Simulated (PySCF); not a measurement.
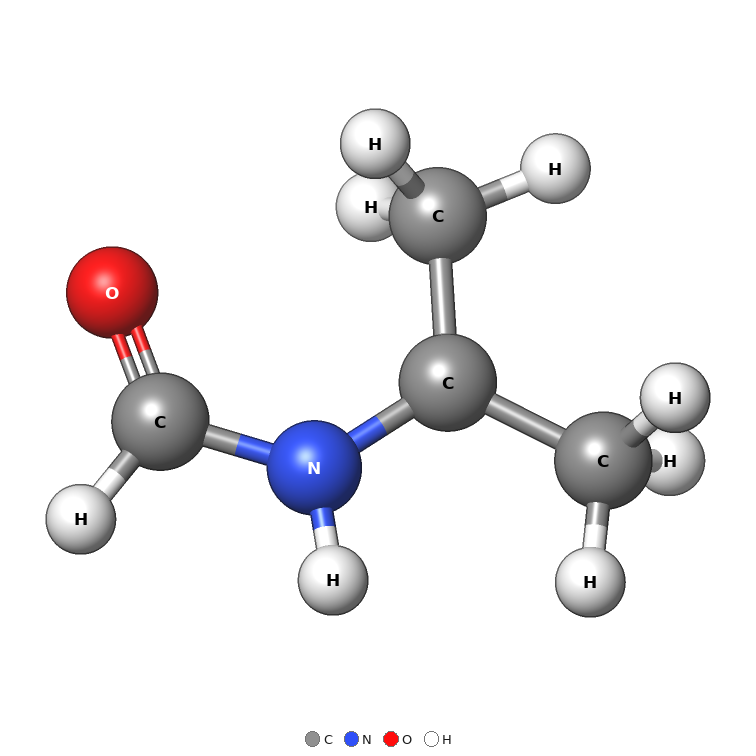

Charge 0, doublet. The computed structure is the end point of a GFN2-xTB optimisation. No frequency run is at hand to confirm it as a minimum. Level of theory: UKS B3LYP, pcH-1 on C H N O, non-relativistic (PySCF 2.14.0).

Predict the main results.

The species is C₄H₈NO (`C[C](C)NC=O`).
- ⟨S²⟩ of the determinant: 0.758
- isotropic g value: 2.00314

Cost: the PySCF run behind this (14 atoms in its input) needed 39 s (wall time) on one thread of Arm Neoverse V2, with a peak memory of 0.89 GiB. The host was shared with other jobs.
